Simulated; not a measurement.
Single-point calculation, with input and output: BaBrF

- system: BaBrF (P4/nmm, 6 atoms in the cell)
- method: DFT, r2SCAN, plane waves, PAW, no spin polarisation

The structure was built on a prototype by a generator; it need not be a known phase. The geometry comes from this level: r2SCAN. It belongs to a series of runs on one base structure; here: crystal.symmetry.detect = False.

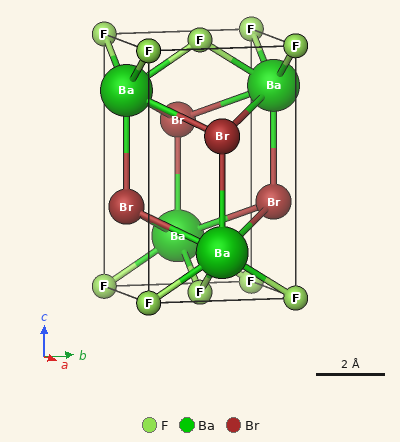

Figure 1. The structure (ball-and-stick view of the cell of the calculation, seen slightly off an axis). An atom can appear more than once, as a periodic image.

Input:
```yaml
crystal:
  lattice:
    - [4.5229674951, 0.0, 0.0]
    - [0.0, 4.5229674951, 0.0]
    - [0.0, 0.0, 7.4791027732]
  atoms:
    - { symbol: F, position: [0.5, 0.5, 0.0] }
    - { symbol: F, position: [0.0, 0.0, 0.0] }
    - { symbol: Ba, position: [0.5, 0.0, 0.8097106644] }
    - { symbol: Ba, position: [0.0, 0.5, 0.1902893356] }
    - { symbol: Br, position: [0.5, 0.0, 0.3492975006] }
    - { symbol: Br, position: [0.0, 0.5, 0.6507024994] }
  symmetry: { detect: false }
kpoints:
  mp_grid: { grid: [4, 4, 2] }
hamiltonian:
  xc: r2scan
scf:
  occupations: { method: fixed }
  n_extra_bands: 5
output:
  forces: true
  stress: true
  eigenvalues: true
```

Run on 4 threads of Arm Neoverse V1, 112 GiB of memory available, shared host.

Launch command:
```bash
dft run input.yaml --threads 4 --pin off --max-ram 4608MiB --backend cpu --events-out ev --progress --plain --runs-dir out
```

Log:
```
scf.n_extra_bands = 5 over 24 filled bands (N_el = 48.0): the run solves 29 bands
Engine: dft, aarch64-unknown-linux-gnu
Pseudopotentials: kind: paw
Pseudopotential: F, paw, valence charge 7, recommended cutoff 500 eV (meta_gga), F.paw
Pseudopotential: Ba, paw, valence charge 10, recommended cutoff 500 eV (meta_gga), Ba.paw
Pseudopotential: Br, paw, valence charge 7, recommended cutoff 500 eV (meta_gga), Br.paw
Functional definition: r2SCAN
  parameter k0 = 0.174
  parameter k1 = 0.065
  parameter a1 = 4.9479
  exchange = r2scan_x(k0 = k0, k1 = k1, a1 = a1)
  correlation = r2scan_c
Crystal: 6 atoms, lattice volume = 153.002 Å³
Basis set: ecut = 500 eV, 3879 PW (Γ), exchange–correlation on 144×144×240 points (64 copies of the dense FFT grid, shifted against one another)
Bands: 29, of which v1, the nominal top of the filled ones, is band 24 counted from 1 (23 counted from 0)
Symmetry: 1 space group operations
k-points: 20 of 32 (time reversal used)
Non-local potential: F, projectors of the file, l = 0: 2, l = 1: 2, l = 2: 1
Non-local potential: Ba, projectors of the file, l = 0: 3, l = 1: 2, l = 2: 2, l = 3: 2
Non-local potential: Br, projectors of the file, l = 0: 2, l = 1: 2, l = 2: 2
PAW form: soft (Blöchl's): semilocal exchange-correlation on the pseudo side does not see the compensation charge
PAW frozen core: F, regenerated for the run's functional (the file was generated under x = pbe(κ = 0.804, μ = 0.2195149727645171), c = pbe(β = 0.06672455060314922))
PAW frozen core: Ba, regenerated for the run's functional (the file was generated under x = pbe(κ = 0.804, μ = 0.2195149727645171), c = pbe(β = 0.06672455060314922))
PAW frozen core: Br, regenerated for the run's functional (the file was generated under x = pbe(κ = 0.804, μ = 0.2195149727645171), c = pbe(β = 0.06672455060314922))
PAW one-centre angular grid: F, 302 points (default); XC on 160 Gauss nodes
PAW one-centre angular grid: Ba, 302 points (default); XC on 160 Gauss nodes
PAW one-centre angular grid: Br, 302 points (default); XC on 160 Gauss nodes
Initial density: superposition of atomic densities (neutral atoms: chi_scale 0, normalization atom), corrected by the library's trained network
Initial wavefunctions: pseudopotential atomic-orbital guess
Functional: x = r2scan, c = r2scan; τ floored in thin density (d = 2e-4 eV/Å³)
SCF iter   1: F=—  HF=-19148.885568 eV  |F-HF|=—  |Δ(HF+E_count)|=         —  Δρ=6.32e-3  dr2=7.57e-2  dr2_τ=7.05e-2  ethr=1.77e-3  ⟨swp⟩=6.2  Hψ=2609  notcnv=0  defer=55
preconditioner: auto → Resta (q_TF=auto, 2.249 Å⁻¹)  ε∞=3.2  [insulator: Δε(μ)=5.517 eV  Ē_g=12.768 eV  n_scr=36 (ndim 8)  ℏωp=19.0 eV  f_vac=0.004  ε∞_Penn≈3.2]
SCF iter   2: F=—  HF=-19148.995595 eV  |F-HF|=—  |Δ(HF+E_count)|=   1.10e-1  Δρ=2.81e-3  dr2=8.75e-3  dr2_τ=1.43e-3  ethr=1.58e-4  ⟨swp⟩=3.0  Hψ=1277  notcnv=0  defer=57
SCF iter   3: F=—  HF=-19148.993653 eV  |F-HF|=—  |Δ(HF+E_count)|=   1.94e-3  Δρ=9.45e-4  dr2=1.63e-3  dr2_τ=1.80e-4  ethr=1.82e-5  ⟨swp⟩=3.2  Hψ=1052  notcnv=0  defer=60
SCF iter   4: F=—  HF=-19148.993345 eV  |F-HF|=—  |Δ(HF+E_count)|=   3.07e-4  Δρ=3.11e-4  dr2=8.70e-5  dr2_τ=1.12e-5  ethr=3.40e-6  ⟨swp⟩=3.0  Hψ=1089  notcnv=0  defer=60
SCF iter   5: F=—  HF=-19148.993400 eV  |F-HF|=—  |Δ(HF+E_count)|=   5.45e-5  Δρ=6.51e-5  dr2=5.25e-6  dr2_τ=5.06e-7  ethr=1.81e-7  ⟨swp⟩=2.0  Hψ=924  notcnv=0  defer=60
SCF iter   6: F=—  HF=-19148.993401 eV  |F-HF|=—  |Δ(HF+E_count)|=   1.26e-6  Δρ=9.91e-6  dr2=1.21e-7  dr2_τ=1.63e-8  ethr=1.09e-8  ⟨swp⟩=3.0  Hψ=1082  notcnv=0  defer=60
SCF iter   7: F=-19148.993401 eV  HF=-19148.993401 eV  |F-HF|=5.30e-9  |Δ(HF+E_count)|=   9.55e-8  Δρ=3.66e-6  dr2=1.47e-8  dr2_τ=1.30e-9  ethr=2.08e-10  ⟨swp⟩=14.7  Hψ=3779  notcnv=0
SCF 1 converged in 7 iterations: F = -19148.993401 eV  dr2 = 1.47e-8
  greatest PAW one-centre occupation: 0.949 electrons in one spin orbital (limit 2), on the Ba atom at site 2 (counted from 0), in its partial waves of l = 0
SCF converged after 7 iterations
Free energy (F): -19148.993401 eV
Harris-Foulkes:  -19148.993401 eV  (|F-HF|=5.30e-9)
Internal energy: -19148.993401 eV  (E = F + TS)
E sigma→0 (E₀):  -19148.993401 eV
Fermi energy:    4.368429 eV
--- Per-component energies (eV) ---
  E_band       = -199.570003
  E_kinetic    = 1024.883660
  E_local      = -2567.045801  (includes V_loc(G=0)·N_el)
  E_nonlocal   = 396.402752
  E_hartree    = 947.885415
  E_xc         = -979.014548
  E_vxc        = -762.721825  (∫ρ·V_xc dr)
  E_paw        = -15448.999270  (= ΣΔE_a)
  E_vpaw       = -229.979727  (= ΣTr[D̂ρ^β])
  E_aug_tail   = 0.002060  (compensation charges beyond the density's cutoff)
  E_vtau       = 43.114981  (kinetic-family band-sum trace: ∫τ·v_τ [+ j·A + Jᵃ·Aᵃ] dr)
  E_ewald      = -2522.869331
  E_core_change = -0.238339  (= ΣΔE_core)
  E_smearing   = -0.000000  (= −TS)
  E_closure    = -0.000000  (closes the sum)
  Σ components = -19148.993401   (vs F -19148.993401, Δ=0.00e0)
--- Forces (eV/Å), atoms counted from 1 ---
  atom   1  F      0.00000024    -0.00000004    -0.00000040
  atom   2  F     -0.00000021    -0.00000007    -0.00000030
  atom   3  Ba    -0.00000015     0.00000007     0.00183385
  atom   4  Ba    -0.00000005     0.00000014    -0.00183391
  atom   5  Br    -0.00000052    -0.00000011    -0.00453150
  atom   6  Br     0.00000023    -0.00000002     0.00453176
  max |Σ_I F_I| component: 5.04e-7 eV/Å
--- Stress (GPa, compression-positive) ---
        0.003557       0.000000      -0.000000
        0.000000       0.003558      -0.000000
       -0.000000      -0.000000       0.012741
  P = ⅓ Tr σ = 0.0066 GPa (0.066 kbar)
--- Band table (eV; the first three rows and the last of 20) ---
  k-point 0: bands = ["-21.4009", "-21.2022", "-17.8730", "-17.8281", "-8.8117", "-8.4496", "-6.2052", "-6.2052", "-5.9468", "-5.9379", "-5.9379", "-5.8270", "1.3131", "1.4112", "1.4708", "1.4708", "1.9290", "1.9290", "3.1735", "3.5933", "3.5933", "4.3350", "4.3684", "4.3684", "9.7677", "10.5433", "11.0631", "11.3257", "11.4623"]
  k-point 1: bands = ["-21.3982", "-21.2052", "-17.8731", "-17.8278", "-8.8482", "-8.4287", "-6.1945", "-6.1945", "-5.9497", "-5.9497", "-5.9333", "-5.7872", "1.2494", "1.4092", "1.4815", "1.4815", "1.8944", "1.8944", "3.3238", "3.6851", "3.6851", "3.8682", "4.3093", "4.3093", "10.3895", "10.4546", "11.4569", "11.6121", "11.9226"]
  k-point 2: bands = ["-21.3487", "-21.2061", "-17.9049", "-17.8704", "-8.7904", "-8.5529", "-6.1440", "-6.1103", "-5.9636", "-5.9531", "-5.9446", "-5.8549", "1.3826", "1.4620", "1.5185", "1.5275", "1.8190", "1.9627", "3.3113", "3.4060", "3.5730", "3.9190", "4.1158", "4.2706", "10.7291", "11.1100", "11.3237", "11.4398", "11.6095"]
  k-point 19: bands = ["-21.2016", "-21.2016", "-18.0023", "-18.0021", "-8.5612", "-8.5612", "-6.2104", "-6.2104", "-6.1175", "-6.1175", "-5.9429", "-5.9429", "1.2940", "1.2940", "1.8733", "1.8733", "1.9815", "1.9817", "2.9150", "2.9150", "3.7725", "3.7725", "4.0646", "4.0646", "11.8907", "11.8907", "12.1794", "12.1794", "13.0396"]
```

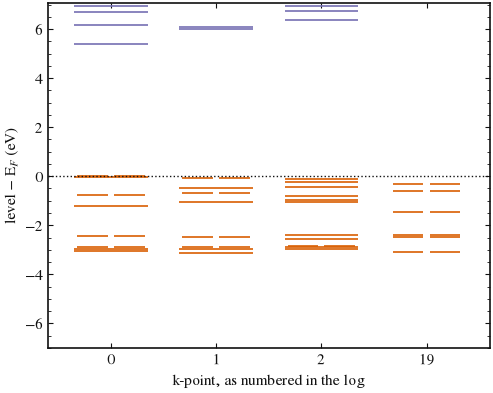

Figure 2. Kohn–Sham levels near the Fermi level (dotted) at the few k-points that the log prints; levels within 0.02 eV of each other stand side by side. Among these points the highest filled and lowest empty levels are 5.40 eV apart, which is the gap on the mesh.

Key numbers:

```csv
quantity,value
outcome,converged
space group (tolerance 0.01 Å),P4/nmm (129)
electrons treated,48
free energy,−19148.9934 eV
Fermi energy,4.368 eV
gap on the k-point mesh,5.40 eV
pressure,0.01 GPa
largest force (length of the vector),0.005 eV/Å
wall time,7.1 s (CPU time 27 s)
peak memory,0.69 GiB
```

Notes:

Settings chosen away from the usual ones: crystal.symmetry.detect = False.
